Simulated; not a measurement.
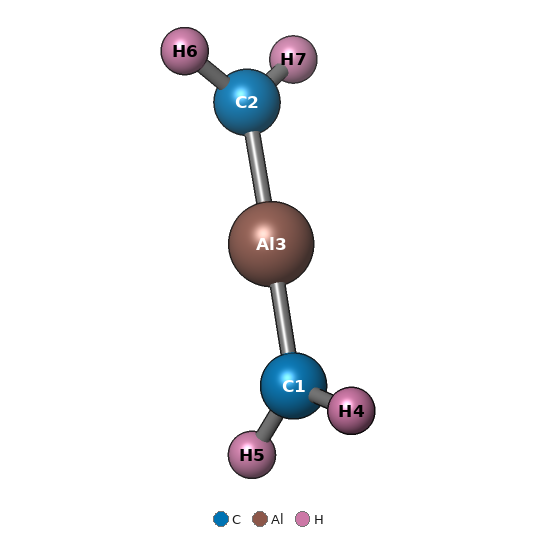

Atoms carry their numbers in the input. State: charge −1, singlet. Computed geometry: PBE-D4/def2-SVPD optimisation. No frequency run is at hand to confirm it as a minimum.

### Describe the coordination of atom 3.

Al3 has 2 neighbours (C1 at 1.84, C2 at 1.84 Å); the arrangement is linear.

### What is the geometry at C1?

C1 has 3 neighbours (Al3 at 1.84, H4 at 1.11, H5 at 1.11 Å); the arrangement is trigonal planar.

Cost: the calculation behind this (7 atoms in its input) took 6.5 s on 2 threads of Intel Xeon Platinum 8488C. The host was shared with other jobs. The program was a development build.
